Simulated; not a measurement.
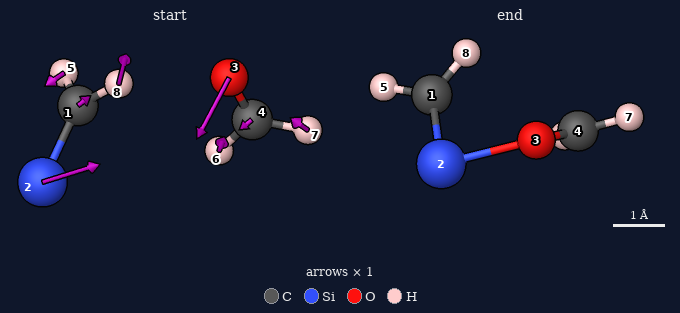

The structure of C$_{2}$H$_{4}$OSi before (left) and after (right) a relaxation, at one scale. The purple arrows give the displacements, at their true length.

The picture is a ball-and-stick view, seen face on.



These are results of RKS PBE0-D4/def2-TZVP, not measurements.

The input:
```yaml
crystal:
  periodic: [false, false, false]
  atoms:
    - {symbol: C, position_ang: [-0.278163, 1.904069, -0.197491]}
    - {symbol: Si, position_ang: [-1.597733, 2.318804, 0.833201]}
    - {symbol: O, position_ang: [1.371305, -0.839346, 0.587133]}
    - {symbol: C, position_ang: [0.410586, -1.507601, 0.272185]}
    - {symbol: H, position_ang: [-0.139713, 2.243438, -1.243093]}
    - {symbol: H, position_ang: [-0.564212, -1.038884, -0.056576]}
    - {symbol: H, position_ang: [0.436098, -2.637613, 0.291680]}
    - {symbol: H, position_ang: [0.545485, 1.242132, 0.155912]}
basis:
  gaussian: {orbitals: def2-TZVP}
hamiltonian: {xc: pbe0, dispersion: d4}
relax: {f_tol: 0.005, max_steps: 200}
```

Launched with:
```bash
dft run in.yaml --threads 2 --pin off --events-out ev --progress --plain --max-ram 4352MiB
```

**Describe what moved and what it gained.**

Over 43 accepted moves (56 points after the start) the energy falls by 13.5 kcal/mol. Largest force component: 1.1 eV/Å at the start, 0.0033 eV/Å at the end. The line search rejected the trial steps at points 1, 6, 8, 10, 12, 18, 21, 22 and more of the run, counted from 0. The largest move after the best rigid fit is that of O3, 1.42 Å. Largest moves by element: O 1.42 Å, Si 1.35 Å, H 1.06 Å, C 0.36 Å. Among the contacts that change: Si2–O3 4.342 → 1.988 Å, Si2–C4 4.358 → 2.845 Å, C4–H6 1.130 → 1.097 Å, C1–H5 1.108 → 1.089 Å. New bonds form, among them: Si2–O3 (4.34 → 1.99 Å). Bond angles that change, for instance: Si2–C1–H5 125.9° → 118.5°, Si2–C1–H8 121.3° → 127.9°, H6–C4–H7 116.0° → 120.3°. Cost: 2.1 min on 2 threads of Intel Xeon 6975P-C (shared host).

Limits of the set-up: the start holds two separate molecules, 2.3 Å apart at their closest, whose relative position is a soft coordinate.
